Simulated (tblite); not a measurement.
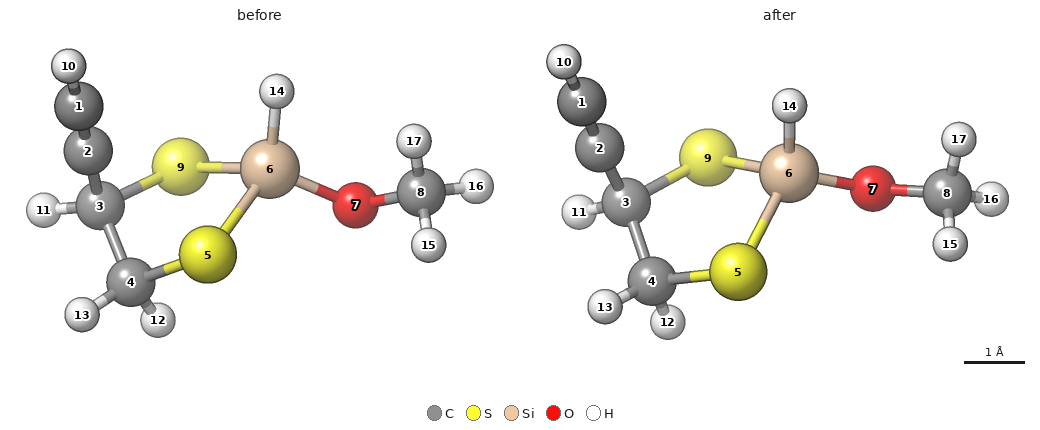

The structure of C$_{5}$H$_{8}$OS$_{2}$Si before (left) and after (right) a relaxation, at one scale.

A ball-and-stick model, seen at a tilt.

These are results of GFN2-xTB geometry optimisation, gas phase in tblite 0.8.0, not measurements. 

Describe what moved and what it gained.

The atom that moves furthest after the best rigid fit is H14 (0.52 Å). Largest moves by element: H 0.52 Å, S 0.34 Å, C 0.32 Å, O 0.30 Å, Si 0.20 Å. Near-neighbour distances that change, for instance: C2–S5 2.750 → 3.211 Å, Si6–O7 1.690 → 1.607 Å, Si6–S9 2.172 → 2.122 Å, C2–C3 1.491 → 1.441 Å. Bond angles that change, for instance: Si6–O7–C8 114.5° → 127.6°, S9–C3–H11 113.6° → 105.1°, C3–C4–S5 106.0° → 112.6°. Among other motions, torsion angles change about O7–C8 by about 30°. After 82 geometry steps the energy has fallen by 13.4 kcal/mol.

The GFN2-xTB geometry optimisation behind this (17 atoms in its input) took 0.72 s on one thread of Arm Neoverse V2, with a peak memory of 0.18 GiB. The host was shared, so the time is rough.
